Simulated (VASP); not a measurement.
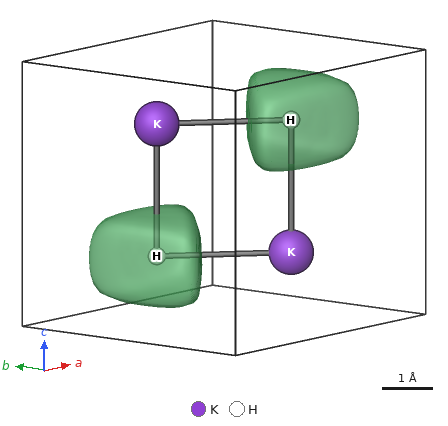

Figure 1: KH. Isosurface of the ELF at 0.9 (green), seen at an oblique angle. Only the valence region is drawn (cores and ρ < 0.01 e/Å³ removed). Sticks mark near contacts.

Space group P6₃/mmc; a generated structure, not necessarily the stable one.

The calculation used VASP 6.6.1, VASP Kohn-Sham DFT of a periodic cell, HSE06, VASP PAW PBE potentials, recommended.

In a PAW calculation such maps are meaningful between the atoms, not at the nuclei.

> Where are the electrons localised?

At this value the surface marks out two regions around hydrogen nuclei, counted in one cell of 4 atoms. Any copies at cell faces, edges or corners count once.

Values along the shortest contacts:
K–H (2.74 Å): the ELF climbs to about 1 towards the hydrogen (a hydride-like H with a filled shell, bound largely ionically). K–H (2.81 Å): the ELF climbs to about 1 towards the hydrogen: a hydride-like H with a filled shell, bound largely ionically.

Run time: the HSE06 single point behind this (4 atoms in its input) took 22 min of wall time on one MPI rank of Intel Xeon Platinum 8488C (Sapphire Rapids). Command: `mpirun -np 1 vasp_std > vasp.out`. The host was shared with other jobs, which can slow a run.
